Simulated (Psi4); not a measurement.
# C2H3NO− (SMILES [H]/N=C\[CH][O-]) at UB3LYP/def2-SVPD

Aim: the vertical ionisation energy of C2H3NO− at UB3LYP/def2-SVPD, from 2 runs. 

The calculation is run with Psi4 1.11.

4 further runs of the same task are left out: 2 that didn't finish, 2 set aside as unsound or not needed.

## 1. The system as given

C2H3NO− has 7 atoms, charge -1, and is taken as a doublet. As SMILES, `[H]/N=C\[CH][O-]`. Geometry: relaxed at GFN2-xTB.

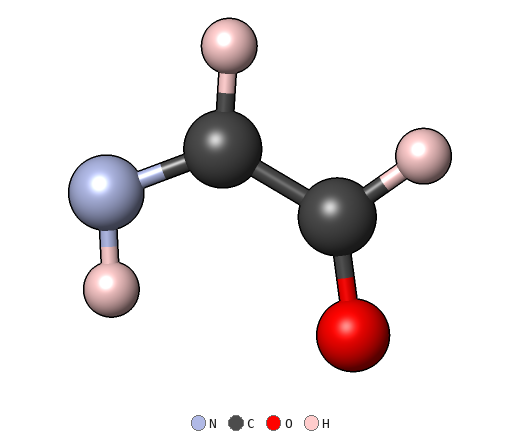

Viewed from a chosen angle; nitrogen light blue, carbon dark grey, oxygen red, hydrogen pink.

## 2. Energy and gradient at UB3LYP/def2-SVPD

The input, run.py:

```python
import psi4

psi4.set_memory('1600 MB')
psi4.set_num_threads(1)
psi4.set_output_file('psi4.out', False)

mol = psi4.geometry("""
-1 2
N     -1.88660808     2.28910084    -0.21034541
C      0.15172611     1.03415262     0.51544170
C      0.86046789    -1.45248129    -0.07231982
O     -0.31543308    -3.02754912    -1.43375411
H     -2.94967351     1.12225165    -1.33535607
H      1.43965005     2.09920227     1.73510873
H      2.69985171    -2.06469587     0.80120608
units bohr
symmetry c1
""")

psi4.set_options({
    'basis': 'def2-SVPD',
    'reference': 'uks',
    'puream': True,
    'e_convergence': 1e-09,
    'd_convergence': 1e-08,
    'scf_type': 'pk',
    'dft_radial_points': 99,
    'dft_spherical_points': 590,
    'maxiter': 200,
})

e, wfn = psi4.gradient('b3lyp', return_wfn=True)
psi4.oeprop(wfn, 'WIBERG_LOWDIN_INDICES', 'LOWDIN_CHARGES', 'DIPOLE', title='B3LYP')
print('gradient / Eh bohr^-1')
print(e.np.round(6))
print(f'energy = {wfn.energy():.10f} Eh')
```

Command:

```sh
$ python run.py
```

psi4.out (excerpt; [...] marks lines left out):

```text
[...]
  Running in c1 symmetry.
[...]
  Nuclear repulsion =  103.610661419917776
[...]
  Multiplicity = 2
[...]
  Nalpha       = 16
  Nbeta        = 15
[...]
    Number of basis functions: 107
[...]
   @UKS iter   1:  -207.45148313065690   -2.59504e-01   8.19047e-03 DIIS/ADIIS
[...]
   @UKS iter  16:  -207.84683161826939   -9.37916e-13   3.77357e-09 DIIS
[...]
   @S^2 Observed:                7.593071233E-01
[...]
    Orbital Energies [Eh]
    ---------------------
    Alpha Occupied:
       1A    -18.904623     2A    -14.100136     3A    -10.032889
       4A    -10.005023     5A     -0.786898     6A     -0.667247
       7A     -0.483224     8A     -0.341708     9A     -0.282224
      10A     -0.239508    11A     -0.194188    12A     -0.185804
      13A     -0.115841    14A     -0.082869    15A     -0.046684
      16A      0.038791
    Alpha Virtual:
      17A      0.182926    18A      0.217179    19A      0.220158
      20A      0.248541    21A      0.262931    22A      0.263344
      23A      0.285022    24A      0.298437    25A      0.337381
[...]
  @UKS Final Energy:  -207.84683161826939
   => Energetics <=
    Nuclear Repulsion Energy =            103.6106614199177756
    One-Electron Energy =                -494.1399111107822364
    Two-Electron Energy =                 205.0220291059625026
    DFT Exchange-Correlation Energy =     -22.3396110333674578
    Empirical Dispersion Energy =           0.0000000000000000
    VV10 Nonlocal Energy =                  0.0000000000000000
    Total Energy =                       -207.8468316182693911
[...]
  -Total Gradient:
     Atom            X                  Y                   Z
    ------   -----------------  -----------------  -----------------
       1        0.007315715339    -0.003590996695     0.003010565999
       2        0.007525100943    -0.015966976615    -0.001928423942
       3       -0.012750383563     0.017966403848    -0.000552365350
       4        0.004994127454     0.001729283974     0.003784256849
       5       -0.000968352451     0.000990564478    -0.000187836572
       6       -0.006284378012     0.000016006017    -0.003842921752
       7        0.000160780885    -0.001140133315    -0.000286053566
[...]
 Multipole Moments:
 ------------------------------------------------------------------------------------
     Multipole            Electronic (a.u.)      Nuclear  (a.u.)        Total (a.u.)
 ------------------------------------------------------------------------------------
 L = 1.  Multiply by 2.5417464519 to convert [e a0] to [Debye]
 Dipole X            :         -0.5842380            1.0655611            0.4813231
 Dipole Y            :         -1.0976327            1.0908687           -0.0067640
 Dipole Z            :         -0.8072527            1.0978468            0.2905941
 Magnitude           :                                                    0.5622834
[...]
```

The script printed:

```text
gradient / Eh bohr^-1
[[ 7.3160e-03 -3.5910e-03  3.0110e-03]
 [ 7.5250e-03 -1.5967e-02 -1.9280e-03]
 [-1.2750e-02  1.7966e-02 -5.5200e-04]
 [ 4.9940e-03  1.7290e-03  3.7840e-03]
 [-9.6800e-04  9.9100e-04 -1.8800e-04]
 [-6.2840e-03  1.6000e-05 -3.8430e-03]
 [ 1.6100e-04 -1.1400e-03 -2.8600e-04]]
energy = -207.8468316183 Eh
```

Run time: 34 s. Hardware: 1 thread of Intel Xeon 6975P-C (Granite Rapids), shared host; peak memory 0.62 GiB.

## 3. Singlet neutral C2H3NO: the energy at B3LYP/def2-SVPD

The input, job.dat:

```
memory 1.6 GB

molecule {
  0 1
  N     -0.998350     1.211340    -0.111310
  C      0.080290     0.547250     0.272760
  C      0.455340    -0.768620    -0.038270
  O     -0.166920    -1.602110    -0.758710
  H     -1.560900     0.593870    -0.706640
  H      0.761830     1.110850     0.918180
  H      1.428700    -1.092590     0.423980
  symmetry c1
}

set basis def2-SVPD
set puream true
set e_convergence 1e-09
set d_convergence 1e-08
set scf_type pk
set dft_radial_points 99
set dft_spherical_points 590

e_tot = energy('b3lyp')
```

Command:

```sh
$ psi4 job.dat job.out -n 1
```

job.out (excerpt; [...] marks lines left out):

```text
[...]
  Running in c1 symmetry.
[...]
  Nuclear repulsion =  103.610661311368261
[...]
  Multiplicity = 1
[...]
  Nalpha       = 15
  Nbeta        = 15
[...]
    Number of basis functions: 107
[...]
   @RKS iter   1:  -207.59888423952566   -4.06905e-01   6.07946e-03 DIIS/ADIIS
[...]
   @RKS iter  12:  -207.79674082805380   -1.36424e-12   1.57508e-09 DIIS
[...]
    Orbital Energies [Eh]
    ---------------------
    Doubly Occupied:
       1A    -19.179509     2A    -14.375907     3A    -10.311148
       4A    -10.269909     5A     -1.046349     6A     -0.922843
       7A     -0.741205     8A     -0.589554     9A     -0.536595
      10A     -0.490503    11A     -0.434476    12A     -0.434006
      13A     -0.348311    14A     -0.329002    15A     -0.295746
[...]
  @RKS Final Energy:  -207.79674082805380
   => Energetics <=
    Nuclear Repulsion Energy =            103.6106613113682613
    One-Electron Energy =                -486.3296271526947976
    Two-Electron Energy =                 197.0046232017931516
    DFT Exchange-Correlation Energy =     -22.0823981885204326
    Empirical Dispersion Energy =           0.0000000000000000
    VV10 Nonlocal Energy =                  0.0000000000000000
    Total Energy =                       -207.7967408280537995
[...]
 Multipole Moments:
 ------------------------------------------------------------------------------------
     Multipole            Electronic (a.u.)      Nuclear  (a.u.)        Total (a.u.)
 ------------------------------------------------------------------------------------
 L = 1.  Multiply by 2.5417464519 to convert [e a0] to [Debye]
 Dipole X            :         -0.4273807            1.0655611            0.6381804
 Dipole Y            :         -0.9148632            1.0908687            0.1760055
 Dipole Z            :         -0.6370041            1.0978468            0.4608427
 Magnitude           :                                                    0.8066153
[...]
```

Run time: 17 s. Hardware: 1 thread of Intel Xeon 6975P-C (Granite Rapids), shared host; peak memory 0.62 GiB.

## 4. What came out

At UB3LYP/def2-SVPD:

| quantity | value |
| --- | --- |
| doublet C2H3NO−: total energy | -207.84683 Eh |
| doublet C2H3NO−: HOMO energy (highest over α and β) | 1.06 eV |
| doublet C2H3NO−: LUMO energy (lowest over α and β) | 3.63 eV |
| doublet C2H3NO−: ⟨S²⟩ | 0.759 |
| doublet C2H3NO−: largest force on an atom | 1.133 eV/Å |
| singlet neutral C2H3NO: total energy | -207.79674 Eh |
| singlet neutral C2H3NO: dipole moment | 2.05 D |
| singlet neutral C2H3NO: HOMO energy | -8.05 eV |
| singlet neutral C2H3NO: LUMO energy | -3.82 eV |
| singlet neutral C2H3NO: HOMO–LUMO gap | 4.22 eV |
| vertical detachment energy (to the singlet neutral) | 1.363 eV |

What this shows: Removing an electron at fixed nuclei costs 1.36 eV (132 kJ/mol). The largest force (doublet C2H3NO−) is 1.13 eV/Å: the shape isn't a stationary point for this species at this level. Only the singlet of the ionised species was computed; a triplet could lie lower. The HOMO (doublet C2H3NO−) lies at positive energy, 1.06 eV; only total energies tell whether the electron is bound.
